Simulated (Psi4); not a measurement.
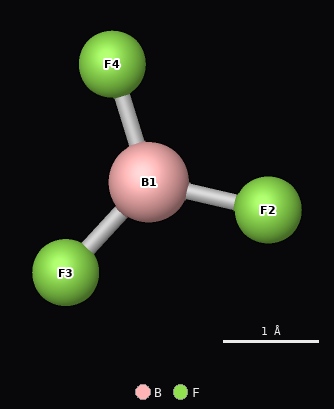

*The input geometry (ball-and-stick view, seen on its broad side; atoms are numbered from 1 in the order of the input).*

# Field calculation of BF$_{3}$

System: BF$_{3}$.
Method: OREMP2/6-31G**, RHF, in an applied electric field (Psi4 1.11).

The geometry comes from this level: GFN2-xTB.

### The input (input.dat)
```
memory 1.6 GB

molecule molecule1 {
  0 1
  B      0.00020787     0.00007559    -0.00039684
  F      2.45719198    -0.05225093     0.02543571
  F     -1.18342209     2.15383425    -0.03261667
  F     -1.27397776    -2.10164001     0.00757780
  units bohr
  symmetry c1
  no_reorient
  no_com
}

set globals {
  basis 6-31G**
  scf_type df
  freeze_core true
  cc_type df
  perturb_h true
  perturb_with dipole
  perturb_dipole [0.0, 0.002, 0.0]
}

energy('oremp2')
```

Run on 1 thread of AMD EPYC (Zen 3), 192 GiB of memory available, shared host.

Run as:
```bash
psi4 input.dat output.dat -n 1
```

### Output
```
Psi4 1.11 release

    For method 'OREMP2', SCF Algorithm Type (re)set to DISK_DF.

   => Loading Basis Set <=

    Name: 6-31G**
    Role: ORBITAL
    Keyword: BASIS

         ---------------------------------------------------------
                                   SCF
                              RHF Reference
                        1 Threads,   1525 MiB Core
         ---------------------------------------------------------

  ==> Geometry <==

    Molecular point group: c1
    Full point group: C1

    Geometry (in Bohr), charge = 0, multiplicity = 1:

       Center              X                  Y                   Z               Mass
    ------------   -----------------  -----------------  -----------------  -----------------
         B            0.000207870000     0.000075590000    -0.000396840000    11.009305360000
         F            2.457191980000    -0.052250930000     0.025435710000    18.998403162730
         F           -1.183422090000     2.153834250000    -0.032616670000    18.998403162730
         F           -1.273977760000    -2.101640010000     0.007577800000    18.998403162730

  Running in c1 symmetry.

  Rotational constants: A =      0.34977  B =      0.34965  C =      0.17486 [cm^-1]
  Rotational constants: A =  10485.85238  B =  10482.24950  C =   5242.02540 [MHz]
  Nuclear repulsion =  112.011173806226367

  Charge       = 0
  Multiplicity = 1
  Electrons    = 32
  Nalpha       = 16
  Nbeta        = 16

  ==> Algorithm <==

  SCF Algorithm Type is DISK_DF.
  DIIS enabled.
  MOM disabled.
  Fractional occupation disabled.
  Guess Type is SAD.
  Energy threshold   = 1.00e-08
  Density threshold  = 1.00e-08
  Integral threshold = 1.00e-12

  ==> Primary Basis <==

  Basis Set: 6-31G**
    Blend: 6-31G**
    Number of shells: 24
    Number of basis functions: 60
    Number of Cartesian functions: 60
    Spherical Harmonics?: false
    Max angular momentum: 2

   => Loading Basis Set <=

    Name: (6-31G** AUX)
    Role: JKFIT
    Keyword: DF_BASIS_SCF

  ==> Integral Setup <==

  ==> DiskDFJK: Density-Fitted J/K Matrices <==

    J tasked:                  Yes
    K tasked:                  Yes
    wK tasked:                  No
    Integrals threads:           1
    Memory [MiB]:             1144
    Algorithm:                Core
    Integral Cache:           SAVE
    Schwarz Cutoff:          1E-12
    Fitting Condition:       1E-10

   => Auxiliary Basis Set <=

  Basis Set: (6-31G** AUX)
    Blend: CC-PVDZ-JKFIT
    Number of shells: 96
    Number of basis functions: 324
    Number of Cartesian functions: 324
    Spherical Harmonics?: false
    Max angular momentum: 3

  Perturbing V by 0.002000 mu(y).
  Minimum eigenvalue in the overlap matrix is 4.5694998604E-03.
  Reciprocal condition number of the overlap matrix is 7.7058156965E-04.
    Using symmetric orthogonalization.

  ==> Pre-Iterations <==

  SCF Guess: Superposition of Atomic Densities via on-the-fly atomic UHF (no occupation information).

   -------------------------
    Irrep   Nso     Nmo
   -------------------------
     A         60      60
   -------------------------
    Total      60      60
   -------------------------

  ==> Iterations <==

                           Total Energy        Delta E     RMS |[F,P]|

   @DF-RHF iter SAD:  -322.32473209585396   -3.22325e+02   0.00000e+00
   @DF-RHF iter   1:  -323.13028012373081   -8.05548e-01   7.31276e-03 ADIIS/DIIS
   @DF-RHF iter   2:  -323.17686109092466   -4.65810e-02   4.18897e-03 ADIIS/DIIS
   @DF-RHF iter   3:  -323.19498371814944   -1.81226e-02   3.16101e-04 ADIIS/DIIS
   @DF-RHF iter   4:  -323.19519071269548   -2.06995e-04   6.90806e-05 DIIS
   @DF-RHF iter   5:  -323.19520457633729   -1.38636e-05   1.50951e-05 DIIS
   @DF-RHF iter   6:  -323.19520533759078   -7.61253e-07   2.25100e-06 DIIS
   @DF-RHF iter   7:  -323.19520534771107   -1.01203e-08   1.02132e-06 DIIS
   @DF-RHF iter   8:  -323.19520534913335   -1.42228e-09   1.41485e-07 DIIS
   @DF-RHF iter   9:  -323.19520534919917   -6.58247e-11   2.18691e-08 DIIS
   @DF-RHF iter  10:  -323.19520534920076   -1.59162e-12   3.43550e-09 DIIS
  Energy and wave function converged.

  ==> Post-Iterations <==

    Orbital Energies [Eh]
    ---------------------

    Doubly Occupied:

       1A    -26.341111     2A    -26.338576     3A    -26.336117
       4A     -7.773960     5A     -1.682331     6A     -1.639113
       7A     -1.636037     8A     -0.849886     9A     -0.806349
      10A     -0.804919    11A     -0.756502    12A     -0.690885
      13A     -0.689473    14A     -0.678617    15A     -0.675075
      16A     -0.649531

    Virtual:

      17A      0.209376    18A      0.251708    19A      0.401976
      20A      0.403654    21A      0.541230    22A      0.768214
      23A      0.775586    24A      0.776193    25A      1.308071
      26A      1.329604    27A      1.333175    28A      1.400369
      29A      1.401248    30A      1.543209    31A      1.546892
      32A      1.586125    33A      1.586875    34A      1.624322
      35A      1.681442    36A      1.704273    37A      1.913062
      38A      1.914201    39A      2.019388    40A      2.073198
      41A      2.073615    42A      2.084410    43A      2.086714
      44A      2.107685    45A      2.195785    46A      2.198250
      47A      2.262432    48A      2.331813    49A      2.461634
      50A      2.820220    51A      2.821642    52A      3.253561
      53A      3.254722    54A      3.454143    55A      3.456132
      56A      3.751112    57A      3.898166    58A      4.830137
      59A      4.869360    60A      4.872134

    Final Occupation by Irrep:
              A
    DOCC [    16 ]
    NA   [    16 ]
    NB   [    16 ]

  @DF-RHF Final Energy:  -323.19520534920076

   => Energetics <=

    Nuclear Repulsion Energy =            112.0111738062263669
    One-Electron Energy =                -673.7157981913389904
    Two-Electron Energy =                 238.5094190359118898
    Total Energy =                       -323.1952053492007622

Computation Completed

Properties will be evaluated at   0.000000,   0.000000,   0.000000 [a0]

Properties computed using the SCF density matrix

 Multipole Moments:

 ------------------------------------------------------------------------------------
     Multipole            Electronic (a.u.)      Nuclear  (a.u.)        Total (a.u.)
 ------------------------------------------------------------------------------------

 L = 1.  Multiply by 2.5417464519 to convert [e a0] to [Debye]
 Dipole X            :          0.0012697           -0.0008315            0.0004382
 Dipole Y            :         -0.0212931           -0.0001323           -0.0214254
 Dipole Z            :         -0.0021569            0.0015874           -0.0005695
 Magnitude           :                                                    0.0214374

 ------------------------------------------------------------------------------------

	total time  =          0 seconds =       0.00 minutes
  Constructing Basis Sets for DFOCC...

   => Loading Basis Set <=

    Name: (6-31G** AUX)
    Role: JKFIT
    Keyword: DF_BASIS_SCF

   => Loading Basis Set <=

    Name: (6-31G** AUX)
    Role: RIFIT
    Keyword: DF_BASIS_CC

  Module DFOCC Options:
  ----------------------------------------------------------------------------
  ACTIVE                        => (empty)
  BASIS_RELATIVISTIC            => (empty)
  BENCH                         => (empty)
  CC_DIIS_MAX_VECS              => (empty)
  CC_DIIS_MIN_VECS              => (empty)
  CC_LAMBDA                     => (empty)
  CC_MAXITER                    => (empty)
  CC_TYPE                       => DF              !
  CHOLESKY                      => FALSE           !
  CHOLESKY_TOLERANCE            => (empty)
  CI_TYPE                       => (empty)
  COMPUT_S2                     => (empty)
  CUBEPROP_BASIS_FUNCTIONS      => (empty)
  CUBEPROP_FILEPATH             => (empty)
  CUBEPROP_ISOCONTOUR_THRESHOLD => (empty)
  CUBEPROP_ORBITALS             => (empty)
  CUBEPROP_TASKS                => (empty)
  CUBIC_BASIS_TOLERANCE         => (empty)
  CUBIC_BLOCK_MAX_POINTS        => (empty)
  CUBIC_GRID_OVERAGE            => (empty)
  CUBIC_GRID_SPACING            => (empty)
  CUTOFF                        => (empty)
  DDX                           => (empty)
  DEBUG                         => (empty)
  DERTYPE                       => (empty)
  DF_BASIS_CC                   => (empty)
  DIE_IF_NOT_CONVERGED          => (empty)
  DKH_ORDER                     => (empty)
  DOCC                          => (empty)
  DO_DIIS                       => (empty)
  DO_LEVEL_SHIFT                => (empty)
  DO_SCS                        => FALSE           !
  DO_SOS                        => FALSE           !
  E3_SCALE                      => (empty)
  EKT_IP                        => (empty)
  EXTERNAL_POTENTIAL_SYMMETRY   => (empty)
  E_CONVERGENCE                 => 1e-06           !
  FREEZE_CORE                   => TRUE            !
  FREEZE_CORE_POLICY            => (empty)
  FROZEN_DOCC                   => (empty)
  FROZEN_UOCC                   => (empty)
  HESS_TYPE                     => (empty)
  INTEGRAL_CUTOFF               => (empty)
  INTEGRAL_PACKAGE              => (empty)
  LEVEL_SHIFT                   => (empty)
  LINEQ_SOLVER                  => (empty)
  LITERAL_CFOUR                 => (empty)
  LS_THC_BASIS_TOLERANCE        => (empty)
  LS_THC_DF                     => (empty)
  LS_THC_PRUNING_SCHEME         => (empty)
  LS_THC_RADIAL_POINTS          => (empty)
  LS_THC_SPHERICAL_POINTS       => (empty)
  LS_THC_S_EPSILON              => (empty)
  LS_THC_WEIGHTS_TOLERANCE      => (empty)
  MAT_NUM_COLUMN_PRINT          => (empty)
  MAX_MOGRAD_CONVERGENCE        => (empty)
  MAX_RADIAL_MOMENT             => (empty)
  MBIS_D_CONVERGENCE            => (empty)
  MBIS_MAXITER                  => (empty)
  MBIS_PRUNING_SCHEME           => (empty)
  MBIS_RADIAL_POINTS            => (empty)
  MBIS_SPHERICAL_POINTS         => (empty)
  MOLDEN_WITH_VIRTUAL           => (empty)
  MOLDEN_WRITE                  => (empty)
  MO_DIIS_NUM_VECS              => (empty)
  MO_MAXITER                    => (empty)
  MO_STEP_MAX                   => (empty)
  MP2_AMP_TYPE                  => (empty)
  MP2_OS_SCALE                  => (empty)
  MP2_SOS_SCALE                 => (empty)
  MP2_SOS_SCALE2                => (empty)
  MP2_SS_SCALE                  => (empty)
  MP2_TYPE                      => (empty)
  MP_TYPE                       => (empty)
  NAT_ORBS                      => FALSE           !
  NUM_FROZEN_DOCC               => (empty)
  NUM_FROZEN_UOCC               => (empty)
  NUM_GPUS                      => (empty)
  OCC_ORBS_PRINT                => (empty)
  OEPROP                        => (empty)
  OO_SCALE                      => (empty)
  OPT_METHOD                    => (empty)
  ORBITAL_OPTIMIZER_PACKAGE     => (empty)
  ORB_OPT                       => TRUE            !
  ORB_RESP_SOLVER               => (empty)
  ORTH_TYPE                     => (empty)
  PARENT_SYMMETRY               => (empty)
  PCG_BETA_TYPE                 => (empty)
  PCG_CONVERGENCE               => (empty)
  PCG_MAXITER                   => (empty)
  PCM                           => (empty)
  PE                            => (empty)
  PPL_TYPE                      => (empty)
  PRINT                         => (empty)
  PRINT_NOONS                   => (empty)
  PROPERTIES                    => (empty)
  PROPERTIES_ORIGIN             => (empty)
  PUREAM                        => (empty)
  QCHF                          => (empty)
  QC_MODULE                     => (empty)
  RAS1                          => (empty)
  RAS2                          => (empty)
  RAS3                          => (empty)
  RAS4                          => (empty)
  READ_SCF_3INDEX               => (empty)
  REGULARIZATION                => (empty)
  REG_PARAM                     => (empty)
  RELATIVISTIC                  => (empty)
  REMP_A                        => (empty)
  RESTRICTED_DOCC               => (empty)
  RESTRICTED_UOCC               => (empty)
  RMS_MOGRAD_CONVERGENCE        => (empty)
  R_CONVERGENCE                 => (empty)
  SCF_TYPE                      => DISK_DF         !
  SCREENING                     => (empty)
  SCS_TYPE                      => (empty)
  SOCC                          => (empty)
  SOS_TYPE                      => (empty)
  TRIPLES_IABC_TYPE             => (empty)
  WFN                           => (empty)
  WFN_TYPE                      => DF-OREMP        !
  WRITER_FILE_LABEL             => (empty)
  ZORA_BASIS_TOLERANCE          => (empty)
  ZORA_NR_DEBUG                 => (empty)
  ZORA_PRUNING_SCHEME           => (empty)
  ZORA_RADIAL_POINTS            => (empty)
  ZORA_SPHERICAL_POINTS         => (empty)

	Warning: cc_lambda option is changed to TRUE
	For this residual convergence, default PCG convergence is:     1.00e-07
	For this energy convergence, default RMS orbital gradient is:     3.16e-07
	For this energy convergence, default MAX orbital gradient is:     2.00e-06

 ==============================================================================
 ==============================================================================
 ==============================================================================

                     DF-OREMP

 ==============================================================================
 ==============================================================================
 ==============================================================================

	MO Hessian type is changed to 'APPROX_DIAG'
	MO spaces...

	 FC   OCC   VIR   FV
	----------------------
	  4   12    44    0
	Reading DF integrals from disk ...
	Number of basis functions in the DF-HF basis: 324
	Number of basis functions in the DF-CC basis: 224

	Total memory requirement for DF+CC int:     12.96 MB

	Computing DF-MP2 energy using SCF MOs (Canonical DF-MP2)...
	=======================================================================
	Nuclear Repulsion Energy (a.u.)    :   112.01117380622637
	DF-HF Energy (a.u.)                :  -323.19520534920076
	REF Energy (a.u.)                  :  -323.19520534920076
	DF-MP2 Correlation Energy (a.u.)   :    -0.58237321425621
	DF-MP2 Total Energy (a.u.)         :  -323.77757856345698
	=======================================================================
	Using A=     0.15 as REMP mixing parameter

	Number of independent-pairs: 752

 ==============================================================================
 ================ Performing DF-OREMP iterations... ===========================
 ==============================================================================
	            Minimizing DF-REMP-L Functional
	            ------------------------------
 Iter       E_total           DE           RMS MO Grad      MAX MO Grad      RMS T2
 ----    ---------------    ----------     -----------      -----------     ----------
	successfully fired up coupled DIIS...
   1     -323.7839672779     -3.24e+02       2.08e-03         1.32e-02        5.07e-05
   2     -323.7847997542     -8.32e-04       8.11e-04         1.13e-02        1.62e-05
   3     -323.7849523887     -1.53e-04       2.99e-04         3.66e-03        7.79e-06
   4     -323.7849931519     -4.08e-05       1.00e-04         1.98e-03        1.00e-06
   5     -323.7849988971     -5.75e-06       7.50e-05         1.76e-03        3.49e-07
   6     -323.7850041055     -5.21e-06       5.72e-05         1.43e-03        2.26e-07
   7     -323.7850095871     -5.48e-06       3.67e-05         9.05e-04        2.22e-07
   8     -323.7850125132     -2.93e-06       1.97e-05         3.72e-04        1.72e-07
   9     -323.7850130839     -5.71e-07       1.30e-05         1.68e-04        6.60e-08
  10     -323.7850132717     -1.88e-07       8.63e-06         1.50e-04        5.84e-08
  11     -323.7850133564     -8.46e-08       5.95e-06         1.44e-04        4.00e-08
  12     -323.7850133803     -2.40e-08       5.41e-06         1.39e-04        1.21e-08
  13     -323.7850134042     -2.38e-08       5.02e-06         1.32e-04        1.37e-08
  14     -323.7850134670     -6.28e-08       4.05e-06         1.07e-04        2.01e-08
  15     -323.7850135075     -4.05e-08       3.43e-06         8.40e-05        8.55e-09
  16     -323.7850135347     -2.72e-08       2.82e-06         6.32e-05        1.10e-08
  17     -323.7850135518     -1.71e-08       2.34e-06         4.52e-05        6.66e-09
  18     -323.7850135608     -9.05e-09       1.99e-06         3.31e-05        3.84e-09
  19     -323.7850135678     -6.95e-09       1.56e-06         2.29e-05        7.75e-09
  20     -323.7850135745     -6.72e-09       8.37e-07         8.64e-06        7.95e-09
  21     -323.7850135756     -1.11e-09       5.65e-07         6.10e-06        2.51e-09
  22     -323.7850135758     -1.69e-10       4.60e-07         5.02e-06        8.71e-10
  23     -323.7850135758     -9.74e-11       3.71e-07         4.13e-06        1.26e-09
  24     -323.7850135759     -4.25e-11       3.17e-07         3.82e-06        7.51e-10
  25     -323.7850135759     -3.55e-11       2.83e-07         4.20e-06        5.25e-10
  26     -323.7850135760     -6.19e-11       2.25e-07         4.49e-06        9.12e-10
  27     -323.7850135760     -3.04e-11       1.87e-07         4.62e-06        4.41e-10
  28     -323.7850135760     -1.82e-11       1.74e-07         4.49e-06        2.68e-10
  29     -323.7850135761     -2.74e-11       1.59e-07         4.19e-06        2.63e-10
  30     -323.7850135761     -5.27e-11       1.32e-07         3.49e-06        4.55e-10
  31     -323.7850135762     -4.37e-11       1.08e-07         2.71e-06        2.93e-10
  32     -323.7850135762     -2.76e-11       9.00e-08         2.08e-06        1.66e-10
  33     -323.7850135762     -1.83e-11       7.37e-08         1.50e-06        1.35e-10

 ==============================================================================
 ======================== DF-OREMP ITERATIONS ARE CONVERGED ===================
 ==============================================================================

	Computing DF-REMP energy using optimized MOs...
	=======================================================================
	Nuclear Repulsion Energy (a.u.)    :   112.01117380622637
	SCF Energy (a.u.)                  :  -323.19520534920076
	REF Energy (a.u.)                  :  -323.19023967173246
	DF-REMP Correlation Energy (a.u.)  :    -0.59477390853909
	DF-REMP Total Energy (a.u.)        :  -323.77757856345698
	=======================================================================

	=======================================================================
	================ DF-OREMP FINAL RESULTS ===============================
	=======================================================================
	Nuclear Repulsion Energy (a.u.)    :   112.01117380622637
	DF-HF Energy (a.u.)                :  -323.19520534920076
	REF Energy (a.u.)                  :  -323.19023967173246
	DF-OREMP Correlation Energy (a.u.) :    -0.58980822700624
	Edforemp - Eref (a.u.)             :    -0.59477390447455
	DF-OREMP Total Energy (a.u.)       :  -323.78501357620701
	=======================================================================

	total time  =         21 seconds =       0.35 minutes

    Psi4 run time: 0:00:21.10
```

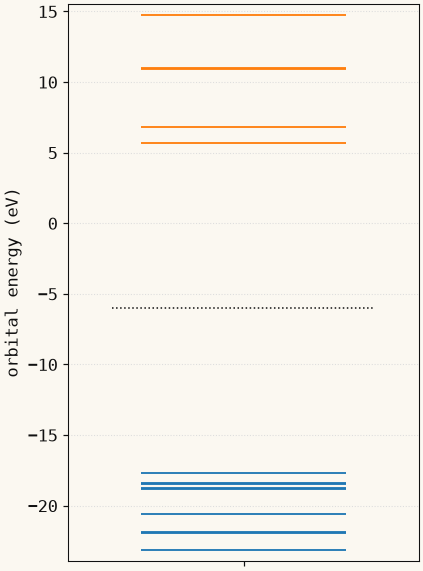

*Orbital energies near the frontier (SCF reference); the dotted line parts filled from empty levels, and levels within 0.02 eV of each other stand side by side.*

Highest filled −17.67 eV, lowest empty 5.70 eV, 23.37 eV apart.

### Summary

| quantity | value |
| --- | --- |
| outcome | converged |
| total energy | −323.785014 hartree |
| SCF energy | −323.195205 hartree |
| MP2 energy | −323.777579 hartree |
| correlation energy | −0.589808 hartree |
| basis functions | 60 |
| HOMO of the SCF reference | −17.67 eV |
| LUMO of the SCF reference | 5.70 eV |
| wall time | 22 s |
| peak memory | 0.22 GiB |
